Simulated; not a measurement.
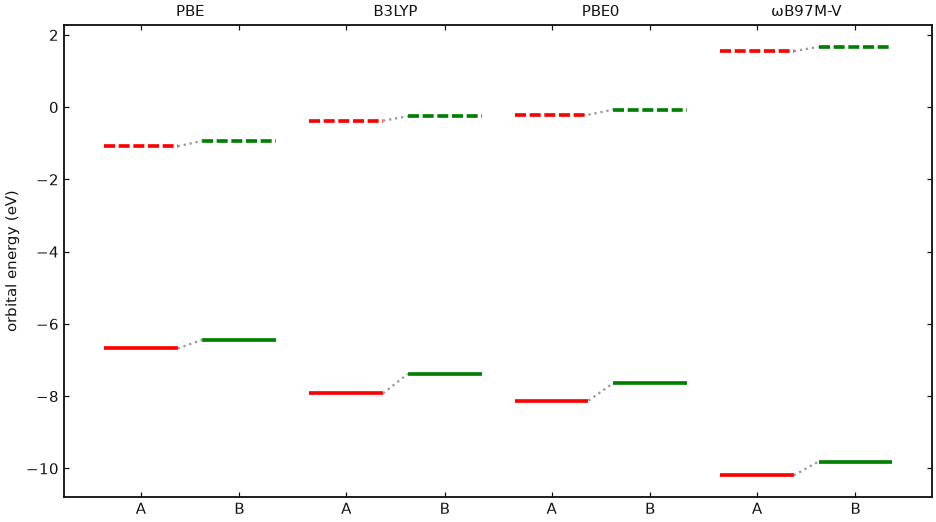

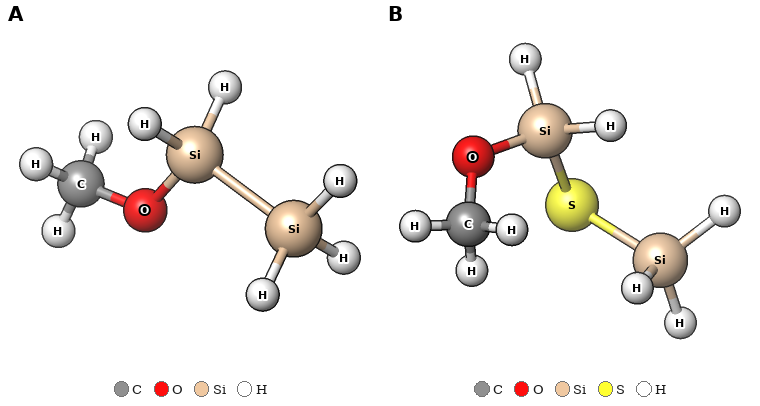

One change: A, CH₈OSi₂ (SMILES CO[SiH2][SiH3]), becomes B, CH₈OSSi₂ (SMILES CO[SiH2]S[SiH3]). SiH₃ on Si is replaced by SiH₃S (bound through S). HOMO (solid) and LUMO (dashed) computed in def2-TZVPP at PBE0-D4/def2-TZVP geometries, both minima by their frequencies, gas phase. Empty levels above zero depend strongly on the basis.

> What does the change do to HOMO and LUMO?

PBE: the HOMO rises by 0.24 eV, the LUMO rises by 0.15 eV, and the separation goes from 5.60 to 5.51 eV. B3LYP: the HOMO rises by 0.54 eV, the LUMO rises by 0.12 eV, and the separation goes from 7.55 to 7.13 eV. PBE0: the HOMO rises by 0.48 eV, the LUMO rises by 0.14 eV, and the separation goes from 7.92 to 7.57 eV. ωB97M-V: the HOMO rises by 0.38 eV, the LUMO rises by 0.12 eV, and the separation goes from 11.74 to 11.48 eV.

> Do the functionals agree on the effect?

They agree on the direction for both levels; the HOMO shift lies between 0.24 and 0.54 eV and the LUMO shift between 0.12 and 0.15 eV, while the separations themselves differ by up to 6.1 eV between functionals.

Known limits of this run: one conformer of each flexible molecule.
